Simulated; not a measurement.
# Calculations on BSiNH₅

Part 1: Relaxation

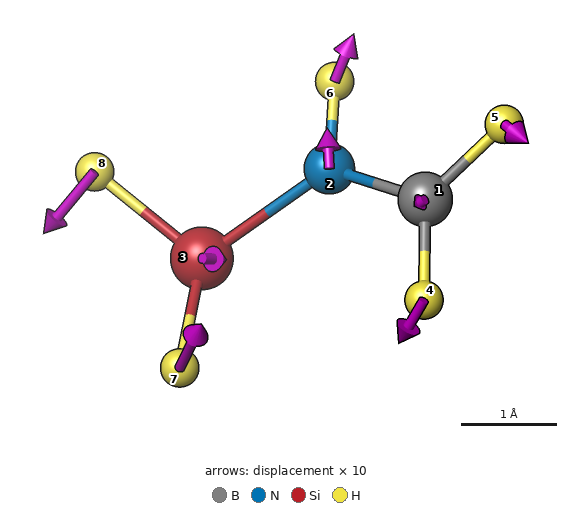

This is a relaxation of BSiNH$_{5}$ (multiplicity 2). The starting structure is drawn; purple arrows show the displacements, 10 times their true length. The two geometries are superimposed by the best rigid fit.

The picture is a ball-and-stick view, seen at a tilt.

The run was meant to prepare an end point of a later path (hydrogen shift) calculation, from a guessed geometry; whether the relaxed structure still is that end point isn't judged here.

Level of theory: UKS BHLYP/def2-SVP.

Input
```yaml
crystal:
  periodic: [false, false, false]
  atoms:
    - { symbol: B, position_ang: [-0.4646, 1.06579, -0.7226] }
    - { symbol: "N", position_ang: [-0.27839, 0.23154, 0.38005] }
    - { symbol: Si, position_ang: [0.30125, -1.40791, 0.47378] }
    - { symbol: H, position_ang: [-0.18543, 0.66093, -1.7862] }
    - { symbol: H, position_ang: [-0.88822, 2.14861, -0.56544] }
    - { symbol: H, position_ang: [-0.54433, 0.61428, 1.2771] }
    - { symbol: H, position_ang: [0.97159, -1.79275, -0.75593] }
    - { symbol: H, position_ang: [1.08813, -1.5205, 1.69925] }
magnetization:
  spin_polarized: true
  initial_magnetization: 1
basis:
  gaussian: { orbitals: def2-SVP }
hamiltonian:
  xc: { name: BHLYP }
relax:
  f_tol: 0.02
  max_steps: 50
```

Launched with:
```bash
dft run input.yaml --threads 2 --pin off --max-ram 3072MiB --backend cpu --events-out ev --progress --plain --runs-dir out
```

> Atoms of which element are displaced furthest, and by how much?

Hydrogen: up to 0.090 Å, against 0.046 Å for nitrogen.

> What did the optimiser do to the structure, and how much energy did it gain?

The largest moves after the best rigid fit, 0.090 Å, are those of H7 and H8. Largest moves by element: H 0.090 Å, N 0.046 Å, Si 0.043 Å, B 0.018 Å. Some distances before and after: B1–H4 1.172 → 1.201 Å, Si3–H7 1.452 → 1.481 Å, Si3–H8 1.461 → 1.486 Å, N2–Si3 1.741 → 1.752 Å. Bond angles that change, for instance: H7–Si3–H8 116.2° → 111.6°, B1–N2–Si3 130.5° → 127.4°, Si3–N2–H6 113.3° → 116.1°. Over 6 geometry steps the energy falls by 1.35 kcal/mol. The largest force component goes from 0.77 to 0.018 eV/Å. Cost: 14 s on 2 threads of Intel(R) Xeon(R) Platinum 8488C (Sapphire Rapids) (shared host), peak memory 0.18 GiB.

Part 2: Relaxation

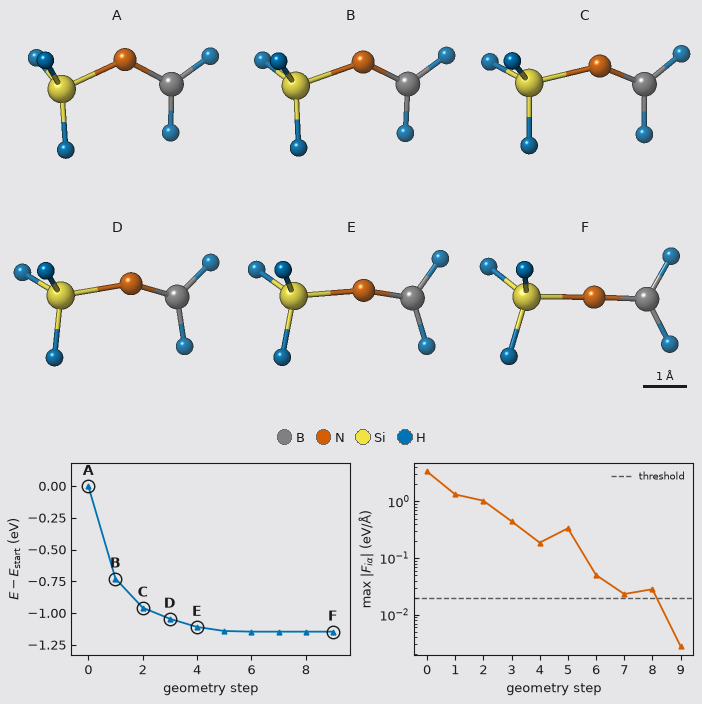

Frames of a relaxation of BSiNH$_{5}$ (multiplicity 2), marked on the history of the run. A ball-and-stick model, seen at a tilt.

The run was meant to prepare an end point of a later path (hydrogen shift) calculation, from a guessed geometry; whether the relaxed structure still is that end point isn't judged here.

The calculation used UKS BHLYP/def2-SVP.

The input:
```yaml
crystal:
  periodic: [false, false, false]
  atoms:
    - { symbol: B, position_ang: [-0.4646, 1.06579, -0.7226] }
    - { symbol: "N", position_ang: [-0.27839, 0.23154, 0.38005] }
    - { symbol: Si, position_ang: [0.30125, -1.40791, 0.47378] }
    - { symbol: H, position_ang: [-0.18543, 0.66093, -1.7862] }
    - { symbol: H, position_ang: [-0.88822, 2.14861, -0.56544] }
    - { symbol: H, position_ang: [-1.05232, -1.75024, 0.82628] }
    - { symbol: H, position_ang: [0.97159, -1.79275, -0.75593] }
    - { symbol: H, position_ang: [1.08813, -1.5205, 1.69925] }
magnetization:
  spin_polarized: true
  initial_magnetization: 1
basis:
  gaussian: { orbitals: def2-SVP }
hamiltonian:
  xc: { name: BHLYP }
relax:
  f_tol: 0.02
  max_steps: 50
```

Launched with:
```bash
dft run input.yaml --threads 2 --pin off --max-ram 3072MiB --backend cpu --events-out ev --progress --plain --runs-dir out
```

**Describe the path.**

The largest move after the best rigid fit is that of H4, 0.74 Å. By element the largest moves are H 0.74 Å, N 0.62 Å, B 0.19 Å, Si 0.13 Å. Near-neighbour distances that change, for instance: B1–N2 1.395 → 1.348 Å, Si3–H6 1.440 → 1.479 Å, B1–H4 1.172 → 1.207 Å, Si3–H7 1.452 → 1.481 Å. Among the angles between lasting bonds that change: B1–N2–Si3 130.5° → 178.2°, N2–Si3–H6 85.6° → 110.3°, H6–Si3–H7 125.3° → 109.8°. After 9 geometry steps the energy has fallen by 1.146 eV. The largest force component goes from 3.4 to 0.0028 eV/Å. The run took 17 s on 2 threads of Intel(R) Xeon(R) Platinum 8488C (Sapphire Rapids), with other jobs on the host, peak memory 0.18 GiB. From step 0 to 1: H6 moves most (0.20 Å), energy −0.728 eV. From step 1 to 2: H6 moves most (0.17 Å), energy −0.229 eV. From step 2 to 3: H4 moves most (0.20 Å), energy −0.087 eV. From step 3 to 4: H4 moves most (0.20 Å), energy −0.064 eV. From step 4 to 9: N2 moves most (0.27 Å), energy −0.037 eV.

```json
{"step": "0", "E − E(0), eV": "0.0000", "largest force component, eV/Å": "3.3862"}
{"step": "1", "E − E(0), eV": "-0.7283", "largest force component, eV/Å": "1.3326"}
{"step": "2", "E − E(0), eV": "-0.9574", "largest force component, eV/Å": "1.0327"}
{"step": "3", "E − E(0), eV": "-1.0448", "largest force component, eV/Å": "0.4480"}
{"step": "4", "E − E(0), eV": "-1.1090", "largest force component, eV/Å": "0.1876"}
{"step": "5", "E − E(0), eV": "-1.1410", "largest force component, eV/Å": "0.3359"}
{"step": "6", "E − E(0), eV": "-1.1461", "largest force component, eV/Å": "0.0503"}
{"step": "7", "E − E(0), eV": "-1.1462", "largest force component, eV/Å": "0.0232"}
{"step": "8", "E − E(0), eV": "-1.1462", "largest force component, eV/Å": "0.0283"}
{"step": "9", "E − E(0), eV": "-1.1462", "largest force component, eV/Å": "0.0028"}
```

Part 3: Path

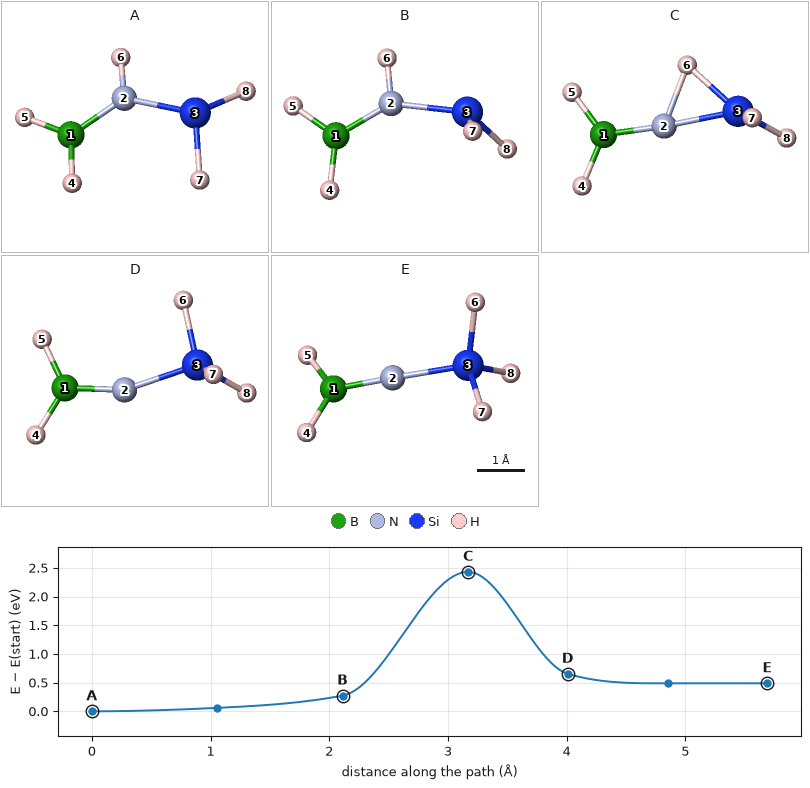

A nudged-elastic-band calculation for BSiNH$_{5}$ (multiplicity 2). Images are numbered from 0 (start) to 6 (end). Frames A to E are images 0, 2, 3, 4, 6. The picture is a ball-and-stick view, seen from a free direction.

All numbers below come from UKS BHLYP/def2-SVP. Run with 5 movable images; climbing image; force threshold 0.03 eV/Å; iteration limit 60; starting path through a guess of the saddle point.

### What happens along the path, and what is the barrier?

The energy climbs by 2.43 eV to image 3 and then falls by 1.94 eV, so the end point sits at +0.49 eV. A hydrogen atom shifts from one atom to another. Breaking: N2–H6 (1.01 → 1.41 at the top → 2.63 Å). Forming: Si3–H6 (2.38 → 1.59 at the top → 1.48 Å). The band converged in 22 iterations. The largest component of the band force went from 4 to 0.018 eV/Å. The climbing image converged on the top of the path. Its vibrational analysis gives one imaginary mode (2064i cm⁻¹), as a transition state must have.

Cost: 2.9 min on 2 threads of Intel(R) Xeon(R) Platinum 8488C (Sapphire Rapids), on a shared host, peak memory 0.19 GiB.
